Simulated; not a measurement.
# A defect in a wire: (3,3) C nanotube, Au placed on top of one C, part 2 of 5

Aim: how much does this defect scatter, and at which energies?

DFT PBE, plane waves, PAW; relaxation of a wire's period (the session's first sound run).

So far. Step 2 (Relaxation of atoms and period): The cell's length comes to 2.466 Å with spin left out.

**3. Bands of the perfect wire**

This step: DFT PBE, plane waves, PAW; channels and complex bands of a perfect wire.

At the relaxed period the Bloch states of the perfect wire are found at each energy: those that move forward count the open channels, and those that decay describe how a disturbance dies away inside the wire itself. An energy step of 0.035 eV is under the 0.039 eV that the program asks for its thermal average at 300 K.

File input.yaml:

```yaml
crystal:
  lattice:
    - [10.868, 0.0, 0.0]
    - [0.0, 10.806, 0.0]
    - [0.0, 0.0, 2.4664819415]
  atoms:
    - { symbol: C, position: [0.648270349, 0.62532147, 0.0] }
    - { symbol: C, position: [0.693514287, 0.500080886, 0.0] }
    - { symbol: C, position: [0.306485713, 0.499919114, 0.5] }
    - { symbol: C, position: [0.351729651, 0.37467853, 0.5] }
    - { symbol: C, position: [0.466301161, 0.691757203, 0.5] }
    - { symbol: C, position: [0.596808737, 0.668744024, 0.5] }
    - { symbol: C, position: [0.596793604, 0.331410617, 0.5] }
    - { symbol: C, position: [0.681870799, 0.433551834, 0.5] }
    - { symbol: C, position: [0.318129201, 0.566448166, 0.0] }
    - { symbol: C, position: [0.403206396, 0.668589383, 0.0] }
    - { symbol: C, position: [0.403191263, 0.331255976, 0.0] }
    - { symbol: C, position: [0.533698839, 0.308242797, 0.0] }
kpoints:
  mp_grid: { grid: [1, 1, 33] }
scf:
  occupations: { method: fermi_dirac, width: 0.05 }
hamiltonian:
  xc: pbe
output:
  transmission:
    e_range: [-1.26, 1.26]
    de: 0.035
    kmesh: [1, 1]
    reduced_basis: true
    leads: [[0, 0]]
basis:
  ecutwfc: "350 eV"
```

Started as:

```
> dft run input.yaml --threads 4 --pin off --max-ram 16384MiB --backend cpu --events-out ev --progress --plain --runs-dir out
```

Numbers of over 12 decimals in the logs are rounded to 6 here.

Log:

```text
Warning: basis.ecutwfc = 350 eV is below the records' recommended 420 eV, and the density's cutoff is lower with it unless basis.ecutrho_ratio is high enough to keep the records' density cutoff: compare with a run at a higher cutoff
[...]
Crystal: 12 atoms, lattice volume = 289.663 Å³
Basis set: ecut = 350 eV, 4291 PW (Γ)
Bands: 36, of which v1, the nominal top of the filled ones, is band 24 counted from 1 (23 counted from 0)
Symmetry: 4 space group operations
[...]
k-points: 17 of 33
[...]
SCF iter   1: F=—  HF=-3005.233207 eV  |F-HF|=—  |Δ(HF+E_count)|=         —  Δρ=6.35e-3  dr2=7.29e-2  ethr=1.77e-3  ⟨swp⟩=11.5  Hψ=3924  notcnv=0  defer=59
[...]
SCF iter   8: F=-3005.230900 eV  HF=-3005.230900 eV  |F-HF|=1.08e-8  |Δ(HF+E_count)|=   1.19e-7  Δρ=2.47e-6  dr2=1.44e-8  ethr=2.08e-10  ⟨swp⟩=17.2  Hψ=3245  notcnv=0
SCF 1 converged in 8 iterations: F = -3005.230900 eV  dr2 = 1.44e-8
[...]
transmission: 4 of 4 steps passed
SCF converged after 8 iterations
Free energy (F): -3005.230900 eV
[...]
Internal energy: -3005.227168 eV  (E = F + TS)
E sigma→0 (E₀):  -3005.229034 eV
Entropy (-TS):   -0.003732 eV (-0.311 meV/atom)
Fermi energy:    0.002749 eV
[...]
--- Band table (eV; the first three rows and the last of 17) ---
  k-point 0: bands = [... 20 lower, -3.9475, -3.5181, -3.2348, -1.4683, 1.1248, 3.0731, 3.3718, 3.4007, ... 8 higher]
  k-point 1: bands = [... 20 lower, -3.9312, -3.5429, -3.3026, -1.4513, 1.1272, 3.0950, 3.3862, 3.4027, ... 8 higher]
  k-point 2: bands = [... 20 lower, -3.8827, -3.6171, -3.4997, -1.4007, 1.1309, 3.1604, 3.4034, 3.4283, ... 8 higher]
  k-point 16: bands = [... 20 lower, -2.8035, -2.8022, -2.4625, -2.4610, 0.8769, 0.8773, 1.0815, 1.0824, ... 8 higher]
--- Transmission ---
  basis      : 861 plane waves across, 4 finite elements along
  points     : 1, standing for a mesh of 1 x 1
  filling    : by the input's occupations and mesh, since the crystals that have channels conduct as metals do. If one of these is a semiconductor, that mesh has misplaced its level
  energies   : 73 from -1.260000 to 1.260000 eV about the Fermi level, 0.035000 eV apart; the leads are filled to 0.000000 eV, and channels, transmission and decay are at 0.000000 eV
  crystal 0  : C12, at the sites [0, 0], period 2.4665 Å: whole cells are its period
    offset         : up to 0.0000 Å between an atom of the period and one for which it stands
    filled         : 8.1 meV over the level at which it is neutral
    channels       : 2.000000e0 a spin
    conductance    : 1.3158e14 S/m² at 300 K; may be off by some 0.1 % by where its bands' edges are placed, 0.0 % from the distance to neutral
```

The job ended after 10 min (4 threads of Arm Neoverse V1, shared host; peak memory 5.7 GiB).

This step gave:

| Item | Value |
| --- | --- |
| energy at zero smearing | -3005.2290 eV |
| channels at the energy nearest the Fermi level, one spin | 2 |
| conductance of the lead as this run defines it | 1.994 G₀ |
| band gap | 0 eV |

Table of open channels of the lead, one spin by energy, zero at the Fermi level:

| energy (eV) | open channels of the lead, one spin |
| --- | --- |
| -1.2600 | 2 |
| -1.0150 | 2 |
| -0.7350 | 2 |
| -0.4900 | 2 |
| -0.2450 | 2 |
| 0.0000 | 2 |
| 0.2450 | 2 |
| 0.4900 | 2 |
| 0.7350 | 6 |
| 1.0150 | 6 |
| 1.2600 | 5 |

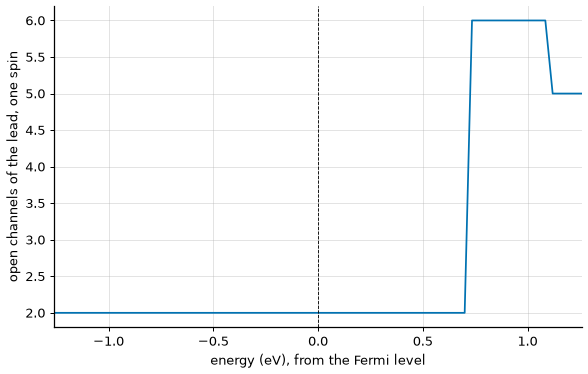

Open channels of the lead, one spin, plotted against energy.

The slowest values at each energy, most degenerate partners merged, listed up to 1.5 1/Å. Table of Im kz of the slowest decaying states by energy, zero at the Fermi level:

```csv
energy (eV),decay 1 (Å⁻¹),decay 2 (Å⁻¹),decay 3 (Å⁻¹),decay 4 (Å⁻¹)
-1.2600,0.213,0.213,0.366,0.415
-1.0150,0.228,0.228,0.381,0.423
-0.7350,0.235,0.235,0.395,0.431
-0.4900,0.233,0.233,0.407,0.429
-0.2450,0.224,0.224,0.416,0.423
0.0000,0.206,0.207,0.415,0.424
0.2450,0.178,0.179,0.403,0.431
0.4900,0.132,0.133,0.386,0.436
0.7350,0.355,0.439,0.444,0.444
1.0150,0.263,0.439,0.439,0.441
1.2600,0.252,0.434,0.434,0.441
```

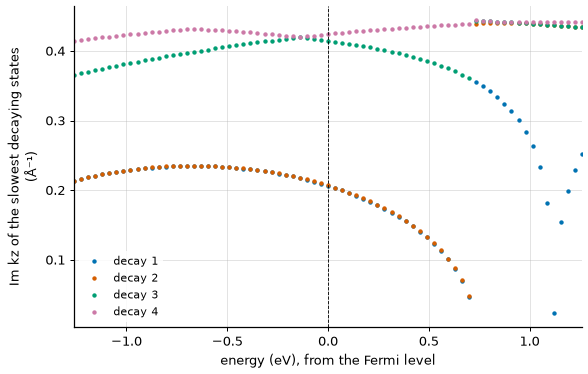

Im kz of the slowest decaying states against energy.

By hand: the program gives 1.3158 × 10^14 S/m² over the cell's cross-section of 117.44 Å² = 1.174 × 10^-18 m², so one cell conducts 1.545 × 10^-4 S. Divided by G0 = 2e²/h = 7.748 × 10^-5 S this is 1.99 G0, a resistance of 6.47 kΩ.

At the computed energy nearest the Fermi level there are 2 channels a spin, and the thermal average gives 1.99 G₀.

(Part 2 of 5 ends here.)

[Logs are printed without paths, hosts, clocks, repeated set-up lines and the standing remarks that a program may print on its own settings, such as how far it seeks lower states.]

[Hosts, paths, dates, database ids (printed as entryN), source tags and the programs' standing remarks are cut or masked in the printed files.]
